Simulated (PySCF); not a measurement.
## Run report: CGaS2 (charge +1), geometry relaxation

- system: CGaS2, charge +1
- method: PBE0-D3(BJ)/def2-TZVPD geometry optimisation, gas phase (PySCF 2.14.0)

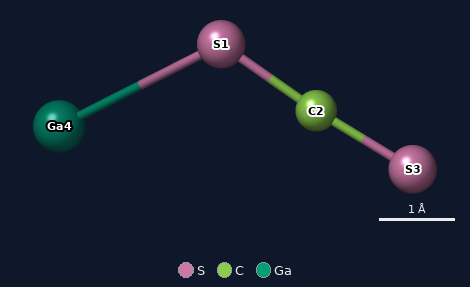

The input geometry (ball-and-stick view, seen at a tilt; atoms are numbered from 1 in the order of the input). Sticks mark near contacts.

## The input
```
{"job": {"xc": "PBE0", "basis": "def2-TZVPD", "d3": "d3bj", "grid": 3, "kind": "geom", "shake": 0.01}, "charge": 1, "multiplicity": 1, "parts": [{"atoms": "0-2", "charge": 0, "multiplicity": 1}, {"atoms": "3-3", "charge": 1, "multiplicity": 1}]}
S     -1.375137    -0.441918     0.155256
C      0.110342     0.022034     0.005532
S      1.538768     0.488423    -0.242309
Ga    -2.062150    -1.542126     2.559986
```

The first line tells a small driver script what to run in PySCF; the rest is the geometry in Å.

Machine: 1 CPU thread, shared host.

Run as:
```bash
OMP_NUM_THREADS=1 python <driver script> task.json out
```

## The program's output
```
step   0  E = -2758.56689884  max force = 0.016561
step   1  E = -2758.56821311  max force = 0.005385
step   2  E = -2758.56873323  max force = 0.002397
step   3  E = -2758.56926799  max force = 0.003247
step   4  E = -2758.56928858  max force = 0.001111
step   5  E = -2758.56929526  max force = 0.000193
optimisation converged
```

## Trajectory as extended XYZ (Å, eV, eV/Å), 6 frames, from step=0 to step=5
```
4
Properties=species:S:1:pos:R:3:forces:R:3 step=0 energy=-75064.42875
S    -1.3751   -0.4419    0.1553   -0.8516  -0.1846  -0.0527
C     0.1103    0.0220    0.0055    0.7561   0.1641  -0.0417
S     1.5388    0.4884   -0.2423   -0.0014   0.0034   0.0685
Ga   -2.0621   -1.5421    2.5600    0.0969   0.0171   0.0259
4
Properties=species:S:1:pos:R:3:forces:R:3 step=1 energy=-75064.46451
S    -1.4381   -0.4269    0.0785   -0.2769  -0.0265  -0.1098
C     0.0741    0.0104   -0.0032    0.2143  -0.0002   0.1215
S     1.5268    0.4469   -0.1342   -0.0155   0.0025  -0.0039
Ga   -1.9510   -1.5039    2.5373    0.0781   0.0241  -0.0079
4
Properties=species:S:1:pos:R:3:forces:R:3 step=2 energy=-75064.47866
S    -1.4721   -0.4189    0.0348   -0.1232  -0.0038  -0.0702
C     0.0504    0.0004    0.0043    0.0619  -0.0186   0.0789
S     1.5109    0.4216   -0.0788    0.0039   0.0019   0.0048
Ga   -1.8773   -1.4767    2.5183    0.0574   0.0205  -0.0135
4
Properties=species:S:1:pos:R:3:forces:R:3 step=3 energy=-75064.49321
S    -1.5561   -0.3982   -0.0768    0.1103   0.0132   0.0364
C    -0.0201   -0.0280    0.0266   -0.1670  -0.0072  -0.0856
S     1.4545    0.3472    0.0780    0.0608  -0.0006   0.0386
Ga   -1.6664   -1.3945    2.4506   -0.0042  -0.0054   0.0106
4
Properties=species:S:1:pos:R:3:forces:R:3 step=4 energy=-75064.49377
S    -1.5531   -0.3987   -0.0736    0.0362   0.0045   0.0105
C    -0.0191   -0.0255    0.0216   -0.0571   0.0007  -0.0359
S     1.4566    0.3482    0.0765    0.0206  -0.0025   0.0186
Ga   -1.6725   -1.3976    2.4540    0.0003  -0.0027   0.0068
4
Properties=species:S:1:pos:R:3:forces:R:3 step=5 energy=-75064.49396
S    -1.5558   -0.3978   -0.0784   -0.0079  -0.0001  -0.0057
C    -0.0230   -0.0251    0.0184    0.0099   0.0036  -0.0018
S     1.4540    0.3437    0.0866   -0.0026  -0.0015   0.0024
Ga   -1.6633   -1.3945    2.4519    0.0005  -0.0019   0.0051
```

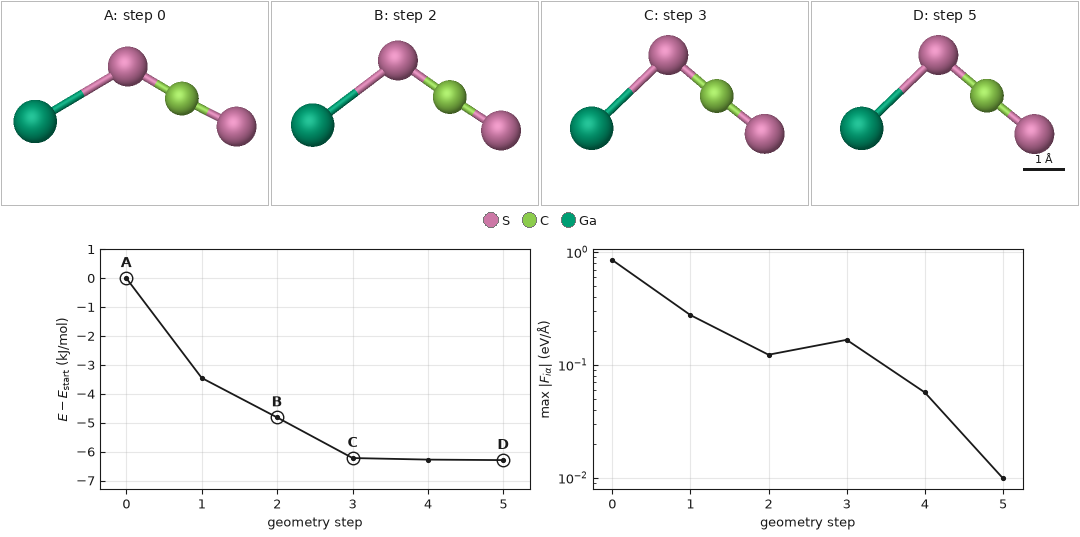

Frames of the relaxation (ball-and-stick view, seen at a tilt) above the curves, on which the letters mark them (steps are counted from 0).

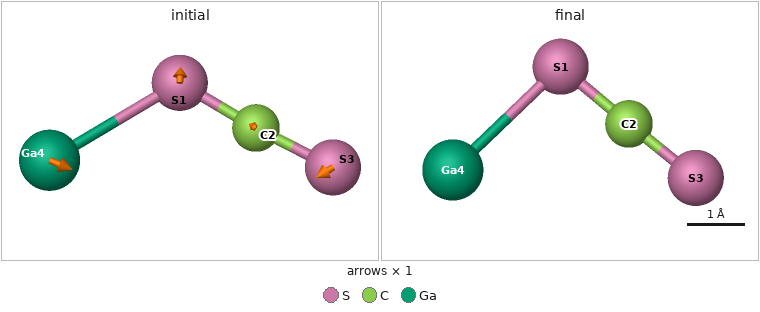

Before (left) and after (right) the relaxation, at one scale (ball-and-stick view, seen at a tilt). The orange arrows give the displacements, at true length. After 5 geometry steps the energy has fallen by 6.29 kJ/mol. Largest force component: 0.85 eV/Å at the start, 0.0099 eV/Å at the end. The largest move after the best rigid fit is that of Ga4, 0.44 Å. By element the largest moves are Ga 0.44 Å, S 0.36 Å, C 0.14 Å. Distances before and after: S1–C2 1.563 → 1.580 Å, S1–Ga4 2.732 → 2.722 Å. Among the angles that change: C2–S1–Ga4 116.3° → 93.9°, S1–C2–S3 176.1° → 179.0°. (Atoms are counted from 1 in the order of the input.)

## Results in brief

- outcome: converged
- total energy: −2758.569295 hartree
- point group: Cs
- wall time: 90 s
- peak memory: 0.68 GiB

Hardware used: one thread of Arm Neoverse V1. The machine was shared with other jobs.
